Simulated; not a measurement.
**Molecular dynamics of SnH$_{4}$ (part 1 of 3)**

The run: molecular dynamics of SnH$_{4}$. Method and program: RKS PBE-D4/def2-TZVP.

It belongs to a series of runs on one base structure; here: dynamics from the start. Figures and captions count atoms from 1; the log counts them from 0 in places.

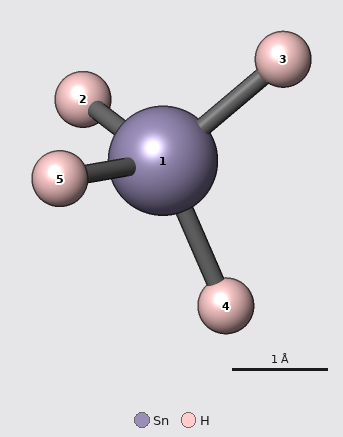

Figure 1. The structure as given in the input (ball-and-stick view, seen at a tilt; atoms are numbered from 1 in the order of the input). Sticks mark near contacts.

### Input file
```yaml
crystal:
  periodic: [false, false, false]
  atoms:
    - { symbol: Sn, position_ang: [0.000483, 0.0, 0.000414] }
    - { symbol: H, position_ang: [6.2e-05, 0.0, 1.716021] }
    - { symbol: H, position_ang: [1.618, 0.0, -0.571378] }
    - { symbol: H, position_ang: [-0.808373, 1.400716, -0.571629] }
    - { symbol: H, position_ang: [-0.808373, -1.400716, -0.571629] }
basis:
  gaussian: { orbitals: def2-TZVP }
hamiltonian:
  xc: pbe
  dispersion: d4
md:
  timestep: 1.0
  n_steps: 166
  ensemble: nvt_langevin
  temperature: 500.0
  initial_velocities: maxwell_boltzmann
  seed: 692288
  friction: 0.001
```

Run on 2 threads of Arm Neoverse V1, 24 GiB of memory available, shared host.

Launched with:
```bash
dft run input.yaml --threads 2 --pin off --max-ram 3072MiB --backend cpu --events-out ev --progress --plain --runs-dir out
```

### Output
```
Engine: dft, aarch64-unknown-linux-gnu
Functional definition: PBE
  parameter kappa = 0.804
  parameter beta = 0.06672455060314922
  exchange = pbe_x(kappa = kappa, mu = beta*pi^2/3)
  correlation = pbe_c(beta = beta)
564 factors; their error is unknown
mean field evaluation 1: about -5894.4899 eV, gradient 1.6e1 eV
mean field evaluation 2: about -5895.0454 eV, gradient 1.1e1 eV
mean field evaluation 4: about -5895.2984 eV, gradient 9.7e-2 eV
mean field evaluation 8: about -5895.2913 eV, gradient 3.1e-3 eV
mean field -5895.29126826 eV, -216.6479581366 hartree, gradient 2.3e-5 eV, S^2 0.000000; 0 other end points of the search recorded, 0 dependent functions left out
the calculation of the forces begins
reference -5895.29131724 eV, -216.6479599366 hartree; 13, 13 occupied and 61, 61 virtual orbitals, 564 factors
md step     0: t =     0.00 fs  T =   400.0 K  F+E_penalty+E_count = -5895.34254518 eV  E_kin = 0.258520 eV  (22 SCF iters)
these checks for a lower state are left out or cut short: starts, cluster_reference, orbital_swaps, neighbouring_geometries, increment
564 factors; their error is unknown
mean field evaluation 16: about -5895.2854 eV, gradient 5.9e-2 eV
mean field -5895.28537894 eV, -216.6477417081 hartree, gradient 1.9e-5 eV, S^2 0.000000; 0 other end points of the search recorded, 0 dependent functions left out
the calculation of the forces begins
reference -5895.28542789 eV, -216.6477435071 hartree; 13, 13 occupied and 61, 61 virtual orbitals, 564 factors
md step     1: t =     1.00 fs  T =   376.7 K  F+E_penalty+E_count = -5895.33659916 eV  E_kin = 0.243468 eV  (23 SCF iters, 3 dispersion substeps)
[... from here on the SCF iterations and repeated set-up lines of each step are left out, up to the last step ...]
md step     2: t =     2.00 fs  T =   360.1 K  F+E_penalty+E_count = -5895.31980508 eV  E_kin = 0.232739 eV  (24 SCF iters, 3 dispersion substeps)
md step     3: t =     3.00 fs  T =   329.9 K  F+E_penalty+E_count = -5895.29534160 eV  E_kin = 0.213221 eV  (24 SCF iters, 3 dispersion substeps)
md step     4: t =     4.00 fs  T =   291.6 K  F+E_penalty+E_count = -5895.26750626 eV  E_kin = 0.188441 eV  (24 SCF iters, 3 dispersion substeps)
md step     5: t =     5.00 fs  T =   247.7 K  F+E_penalty+E_count = -5895.24110183 eV  E_kin = 0.160065 eV  (24 SCF iters, 3 dispersion substeps)
md step     6: t =     6.00 fs  T =   216.0 K  F+E_penalty+E_count = -5895.21961234 eV  E_kin = 0.139594 eV  (24 SCF iters, 3 dispersion substeps)
md step     7: t =     7.00 fs  T =   194.0 K  F+E_penalty+E_count = -5895.20336327 eV  E_kin = 0.125351 eV  (24 SCF iters, 3 dispersion substeps)
md step     8: t =     8.00 fs  T =   173.4 K  F+E_penalty+E_count = -5895.19143540 eV  E_kin = 0.112072 eV  (25 SCF iters, 3 dispersion substeps)
md step     9: t =     9.00 fs  T =   163.6 K  F+E_penalty+E_count = -5895.18065795 eV  E_kin = 0.105713 eV  (24 SCF iters, 3 dispersion substeps)
md step    10: t =    10.00 fs  T =   151.1 K  F+E_penalty+E_count = -5895.16733882 eV  E_kin = 0.097663 eV  (24 SCF iters, 3 dispersion substeps)
md step    11: t =    11.00 fs  T =   129.5 K  F+E_penalty+E_count = -5895.15130082 eV  E_kin = 0.083693 eV  (24 SCF iters, 3 dispersion substeps)
md step    12: t =    12.00 fs  T =   107.4 K  F+E_penalty+E_count = -5895.13494120 eV  E_kin = 0.069418 eV  (24 SCF iters, 3 dispersion substeps)
md step    13: t =    13.00 fs  T =    86.5 K  F+E_penalty+E_count = -5895.12236593 eV  E_kin = 0.055879 eV  (25 SCF iters, 3 dispersion substeps)
md step    14: t =    14.00 fs  T =    82.2 K  F+E_penalty+E_count = -5895.11963462 eV  E_kin = 0.053140 eV  (25 SCF iters, 3 dispersion substeps)
md step    15: t =    15.00 fs  T =   102.6 K  F+E_penalty+E_count = -5895.13127792 eV  E_kin = 0.066279 eV  (25 SCF iters, 3 dispersion substeps)
md step    16: t =    16.00 fs  T =   140.0 K  F+E_penalty+E_count = -5895.15608954 eV  E_kin = 0.090505 eV  (25 SCF iters, 3 dispersion substeps)
md step    17: t =    17.00 fs  T =   178.7 K  F+E_penalty+E_count = -5895.18752395 eV  E_kin = 0.115467 eV  (24 SCF iters, 3 dispersion substeps)
md step    18: t =    18.00 fs  T =   219.2 K  F+E_penalty+E_count = -5895.21668043 eV  E_kin = 0.141653 eV  (23 SCF iters, 3 dispersion substeps)
md step    19: t =    19.00 fs  T =   244.8 K  F+E_penalty+E_count = -5895.23719484 eV  E_kin = 0.158214 eV  (23 SCF iters, 3 dispersion substeps)
md step    20: t =    20.00 fs  T =   264.6 K  F+E_penalty+E_count = -5895.24839685 eV  E_kin = 0.170980 eV  (23 SCF iters, 3 dispersion substeps)
md step    21: t =    21.00 fs  T =   288.0 K  F+E_penalty+E_count = -5895.25356054 eV  E_kin = 0.186110 eV  (23 SCF iters, 3 dispersion substeps)
md step    22: t =    22.00 fs  T =   293.7 K  F+E_penalty+E_count = -5895.25792151 eV  E_kin = 0.189846 eV  (23 SCF iters, 3 dispersion substeps)
md step    23: t =    23.00 fs  T =   322.7 K  F+E_penalty+E_count = -5895.26597246 eV  E_kin = 0.208590 eV  (24 SCF iters, 3 dispersion substeps)
md step    24: t =    24.00 fs  T =   345.9 K  F+E_penalty+E_count = -5895.27803098 eV  E_kin = 0.223535 eV  (24 SCF iters, 3 dispersion substeps)
md step    25: t =    25.00 fs  T =   367.1 K  F+E_penalty+E_count = -5895.29308622 eV  E_kin = 0.237226 eV  (24 SCF iters, 3 dispersion substeps)
md step    26: t =    26.00 fs  T =   397.2 K  F+E_penalty+E_count = -5895.30863989 eV  E_kin = 0.256739 eV  (24 SCF iters, 3 dispersion substeps)
md step    27: t =    27.00 fs  T =   430.2 K  F+E_penalty+E_count = -5895.31899686 eV  E_kin = 0.278055 eV  (24 SCF iters, 3 dispersion substeps)
md step    28: t =    28.00 fs  T =   438.5 K  F+E_penalty+E_count = -5895.31701390 eV  E_kin = 0.283410 eV  (23 SCF iters, 3 dispersion substeps)
md step    29: t =    29.00 fs  T =   413.4 K  F+E_penalty+E_count = -5895.29978692 eV  E_kin = 0.267187 eV  (23 SCF iters, 3 dispersion substeps)
md step    30: t =    30.00 fs  T =   370.7 K  F+E_penalty+E_count = -5895.26920052 eV  E_kin = 0.239586 eV  (23 SCF iters, 3 dispersion substeps)
md step    31: t =    31.00 fs  T =   301.4 K  F+E_penalty+E_count = -5895.23185904 eV  E_kin = 0.194796 eV  (23 SCF iters, 3 dispersion substeps)
md step    32: t =    32.00 fs  T =   255.3 K  F+E_penalty+E_count = -5895.19594317 eV  E_kin = 0.164986 eV  (24 SCF iters, 3 dispersion substeps)
md step    33: t =    33.00 fs  T =   198.4 K  F+E_penalty+E_count = -5895.16771977 eV  E_kin = 0.128211 eV  (24 SCF iters, 3 dispersion substeps)
md step    34: t =    34.00 fs  T =   172.9 K  F+E_penalty+E_count = -5895.14999631 eV  E_kin = 0.111726 eV  (24 SCF iters, 3 dispersion substeps)
md step    35: t =    35.00 fs  T =   150.2 K  F+E_penalty+E_count = -5895.14150710 eV  E_kin = 0.097097 eV  (24 SCF iters, 3 dispersion substeps)
md step    36: t =    36.00 fs  T =   146.4 K  F+E_penalty+E_count = -5895.13834432 eV  E_kin = 0.094646 eV  (25 SCF iters, 3 dispersion substeps)
md step    37: t =    37.00 fs  T =   145.4 K  F+E_penalty+E_count = -5895.13703613 eV  E_kin = 0.093991 eV  (25 SCF iters, 3 dispersion substeps)
md step    38: t =    38.00 fs  T =   155.4 K  F+E_penalty+E_count = -5895.13602446 eV  E_kin = 0.100446 eV  (23 SCF iters, 3 dispersion substeps)
md step    39: t =    39.00 fs  T =   156.0 K  F+E_penalty+E_count = -5895.13694712 eV  E_kin = 0.100814 eV  (25 SCF iters, 3 dispersion substeps)
md step    40: t =    40.00 fs  T =   169.4 K  F+E_penalty+E_count = -5895.14335159 eV  E_kin = 0.109455 eV  (25 SCF iters, 3 dispersion substeps)
md step    41: t =    41.00 fs  T =   187.0 K  F+E_penalty+E_count = -5895.15687172 eV  E_kin = 0.120868 eV  (25 SCF iters, 3 dispersion substeps)
md step    42: t =    42.00 fs  T =   224.4 K  F+E_penalty+E_count = -5895.17780599 eV  E_kin = 0.145037 eV  (25 SCF iters, 3 dispersion substeps)
md step    43: t =    43.00 fs  T =   273.9 K  F+E_penalty+E_count = -5895.20588723 eV  E_kin = 0.177018 eV  (24 SCF iters, 3 dispersion substeps)
md step    44: t =    44.00 fs  T =   324.2 K  F+E_penalty+E_count = -5895.23867019 eV  E_kin = 0.209503 eV  (24 SCF iters, 3 dispersion substeps)
md step    45: t =    45.00 fs  T =   373.3 K  F+E_penalty+E_count = -5895.27109862 eV  E_kin = 0.241278 eV  (24 SCF iters, 3 dispersion substeps)
md step    46: t =    46.00 fs  T =   426.1 K  F+E_penalty+E_count = -5895.29727474 eV  E_kin = 0.275393 eV  (23 SCF iters, 3 dispersion substeps)
md step    47: t =    47.00 fs  T =   451.7 K  F+E_penalty+E_count = -5895.31187585 eV  E_kin = 0.291919 eV  (23 SCF iters, 3 dispersion substeps)
md step    48: t =    48.00 fs  T =   461.1 K  F+E_penalty+E_count = -5895.31420193 eV  E_kin = 0.298010 eV  (23 SCF iters, 3 dispersion substeps)
md step    49: t =    49.00 fs  T =   452.7 K  F+E_penalty+E_count = -5895.30700250 eV  E_kin = 0.292556 eV  (23 SCF iters, 3 dispersion substeps)
md step    50: t =    50.00 fs  T =   450.2 K  F+E_penalty+E_count = -5895.29455089 eV  E_kin = 0.290960 eV  (23 SCF iters, 3 dispersion substeps)
md step    51: t =    51.00 fs  T =   415.2 K  F+E_penalty+E_count = -5895.28240834 eV  E_kin = 0.268356 eV  (23 SCF iters, 3 dispersion substeps)
md step    52: t =    52.00 fs  T =   402.3 K  F+E_penalty+E_count = -5895.27305633 eV  E_kin = 0.259984 eV  (24 SCF iters, 3 dispersion substeps)
md step    53: t =    53.00 fs  T =   367.4 K  F+E_penalty+E_count = -5895.26266471 eV  E_kin = 0.237454 eV  (24 SCF iters, 3 dispersion substeps)
md step    54: t =    54.00 fs  T =   355.7 K  F+E_penalty+E_count = -5895.24678116 eV  E_kin = 0.229882 eV  (24 SCF iters, 3 dispersion substeps)
md step    55: t =    55.00 fs  T =   330.6 K  F+E_penalty+E_count = -5895.22292618 eV  E_kin = 0.213638 eV  (24 SCF iters, 3 dispersion substeps)
md step    56: t =    56.00 fs  T =   299.1 K  F+E_penalty+E_count = -5895.19168472 eV  E_kin = 0.193306 eV  (24 SCF iters, 3 dispersion substeps)
md step    57: t =    57.00 fs  T =   244.3 K  F+E_penalty+E_count = -5895.15743517 eV  E_kin = 0.157874 eV  (25 SCF iters, 3 dispersion substeps)
md step    58: t =    58.00 fs  T =   205.0 K  F+E_penalty+E_count = -5895.12686349 eV  E_kin = 0.132472 eV  (23 SCF iters, 3 dispersion substeps)
md step    59: t =    59.00 fs  T =   170.7 K  F+E_penalty+E_count = -5895.10461598 eV  E_kin = 0.110348 eV  (25 SCF iters, 3 dispersion substeps)
md step    60: t =    60.00 fs  T =   142.8 K  F+E_penalty+E_count = -5895.09305232 eV  E_kin = 0.092282 eV  (26 SCF iters, 3 dispersion substeps)
md step    61: t =    61.00 fs  T =   145.7 K  F+E_penalty+E_count = -5895.09191189 eV  E_kin = 0.094159 eV  (25 SCF iters, 3 dispersion substeps)
md step    62: t =    62.00 fs  T =   152.2 K  F+E_penalty+E_count = -5895.09789988 eV  E_kin = 0.098373 eV  (25 SCF iters, 3 dispersion substeps)
md step    63: t =    63.00 fs  T =   168.8 K  F+E_penalty+E_count = -5895.10716397 eV  E_kin = 0.109085 eV  (26 SCF iters, 3 dispersion substeps)
md step    64: t =    64.00 fs  T =   172.8 K  F+E_penalty+E_count = -5895.11554780 eV  E_kin = 0.111693 eV  (25 SCF iters, 3 dispersion substeps)
md step    65: t =    65.00 fs  T =   187.2 K  F+E_penalty+E_count = -5895.12202486 eV  E_kin = 0.120973 eV  (24 SCF iters, 3 dispersion substeps)
md step    66: t =    66.00 fs  T =   197.5 K  F+E_penalty+E_count = -5895.12899968 eV  E_kin = 0.127664 eV  (25 SCF iters, 3 dispersion substeps)
md step    67: t =    67.00 fs  T =   202.5 K  F+E_penalty+E_count = -5895.13945737 eV  E_kin = 0.130860 eV  (25 SCF iters, 3 dispersion substeps)
md step    68: t =    68.00 fs  T =   237.9 K  F+E_penalty+E_count = -5895.15784175 eV  E_kin = 0.153762 eV  (25 SCF iters, 3 dispersion substeps)
md step    69: t =    69.00 fs  T =   272.0 K  F+E_penalty+E_count = -5895.18517432 eV  E_kin = 0.175825 eV  (24 SCF iters, 3 dispersion substeps)
md step    70: t =    70.00 fs  T =   328.7 K  F+E_penalty+E_count = -5895.21738390 eV  E_kin = 0.212441 eV  (23 SCF iters, 3 dispersion substeps)
md step    71: t =    71.00 fs  T =   372.3 K  F+E_penalty+E_count = -5895.24725738 eV  E_kin = 0.240647 eV  (23 SCF iters, 3 dispersion substeps)
md step    72: t =    72.00 fs  T =   389.8 K  F+E_penalty+E_count = -5895.26888763 eV  E_kin = 0.251905 eV  (23 SCF iters, 3 dispersion substeps)
md step    73: t =    73.00 fs  T =   407.4 K  F+E_penalty+E_count = -5895.28064885 eV  E_kin = 0.263322 eV  (23 SCF iters, 3 dispersion substeps)
md step    74: t =    74.00 fs  T =   409.1 K  F+E_penalty+E_count = -5895.28345964 eV  E_kin = 0.264375 eV  (23 SCF iters, 3 dispersion substeps)
md step    75: t =    75.00 fs  T =   406.9 K  F+E_penalty+E_count = -5895.28035702 eV  E_kin = 0.262950 eV  (23 SCF iters, 3 dispersion substeps)
md step    76: t =    76.00 fs  T =   402.9 K  F+E_penalty+E_count = -5895.27553337 eV  E_kin = 0.260413 eV  (24 SCF iters, 3 dispersion substeps)
md step    77: t =    77.00 fs  T =   388.9 K  F+E_penalty+E_count = -5895.27163114 eV  E_kin = 0.251346 eV  (23 SCF iters, 3 dispersion substeps)
md step    78: t =    78.00 fs  T =   376.7 K  F+E_penalty+E_count = -5895.26997297 eV  E_kin = 0.243488 eV  (24 SCF iters, 3 dispersion substeps)
md step    79: t =    79.00 fs  T =   374.2 K  F+E_penalty+E_count = -5895.27005739 eV  E_kin = 0.241877 eV  (24 SCF iters, 3 dispersion substeps)
md step    80: t =    80.00 fs  T =   366.2 K  F+E_penalty+E_count = -5895.26821813 eV  E_kin = 0.236655 eV  (24 SCF iters, 3 dispersion substeps)
md step    81: t =    81.00 fs  T =   345.7 K  F+E_penalty+E_count = -5895.26035648 eV  E_kin = 0.223451 eV  (23 SCF iters, 3 dispersion substeps)
md step    82: t =    82.00 fs  T =   314.4 K  F+E_penalty+E_count = -5895.24381695 eV  E_kin = 0.203225 eV  (23 SCF iters, 3 dispersion substeps)
md step    83: t =    83.00 fs  T =   289.6 K  F+E_penalty+E_count = -5895.21928355 eV  E_kin = 0.187171 eV  (25 SCF iters, 3 dispersion substeps)
md step    84: t =    84.00 fs  T =   249.5 K  F+E_penalty+E_count = -5895.19151209 eV  E_kin = 0.161253 eV  (24 SCF iters, 3 dispersion substeps)
md step    85: t =    85.00 fs  T =   202.9 K  F+E_penalty+E_count = -5895.16958692 eV  E_kin = 0.131145 eV  (24 SCF iters, 3 dispersion substeps)
md step    86: t =    86.00 fs  T =   187.3 K  F+E_penalty+E_count = -5895.15904818 eV  E_kin = 0.121066 eV  (25 SCF iters, 3 dispersion substeps)
md step    87: t =    87.00 fs  T =   174.3 K  F+E_penalty+E_count = -5895.15931872 eV  E_kin = 0.112626 eV  (24 SCF iters, 3 dispersion substeps)
md step    88: t =    88.00 fs  T =   188.1 K  F+E_penalty+E_count = -5895.16702728 eV  E_kin = 0.121595 eV  (24 SCF iters, 3 dispersion substeps)
md step    89: t =    89.00 fs  T =   205.5 K  F+E_penalty+E_count = -5895.17719159 eV  E_kin = 0.132786 eV  (25 SCF iters, 3 dispersion substeps)
md step    90: t =    90.00 fs  T =   221.9 K  F+E_penalty+E_count = -5895.18515383 eV  E_kin = 0.143432 eV  (24 SCF iters, 3 dispersion substeps)
md step    91: t =    91.00 fs  T =   232.6 K  F+E_penalty+E_count = -5895.18992933 eV  E_kin = 0.150324 eV  (24 SCF iters, 3 dispersion substeps)
md step    92: t =    92.00 fs  T =   234.4 K  F+E_penalty+E_count = -5895.19236450 eV  E_kin = 0.151521 eV  (24 SCF iters, 3 dispersion substeps)
md step    93: t =    93.00 fs  T =   220.1 K  F+E_penalty+E_count = -5895.19442243 eV  E_kin = 0.142270 eV  (24 SCF iters, 3 dispersion substeps)
md step    94: t =    94.00 fs  T =   229.9 K  F+E_penalty+E_count = -5895.20055797 eV  E_kin = 0.148557 eV  (24 SCF iters, 3 dispersion substeps)
md step    95: t =    95.00 fs  T =   254.7 K  F+E_penalty+E_count = -5895.21338359 eV  E_kin = 0.164610 eV  (24 SCF iters, 3 dispersion substeps)
md step    96: t =    96.00 fs  T =   277.9 K  F+E_penalty+E_count = -5895.23219734 eV  E_kin = 0.179608 eV  (24 SCF iters, 3 dispersion substeps)
md step    97: t =    97.00 fs  T =   303.2 K  F+E_penalty+E_count = -5895.25349474 eV  E_kin = 0.195926 eV  (23 SCF iters, 3 dispersion substeps)
md step    98: t =    98.00 fs  T =   356.3 K  F+E_penalty+E_count = -5895.27413721 eV  E_kin = 0.230285 eV  (24 SCF iters, 3 dispersion substeps)
md step    99: t =    99.00 fs  T =   368.2 K  F+E_penalty+E_count = -5895.28867531 eV  E_kin = 0.237974 eV  (23 SCF iters, 3 dispersion substeps)
md step   100: t =   100.00 fs  T =   371.1 K  F+E_penalty+E_count = -5895.29390974 eV  E_kin = 0.239856 eV  (23 SCF iters, 3 dispersion substeps)
```

Time and hardware: the PBE-D4/def2-TZVP dynamics run behind this (5 atoms in its input) took 1.9 min of wall time on 2 threads of Arm Neoverse V1. The machine was shared, and the program was a development build.
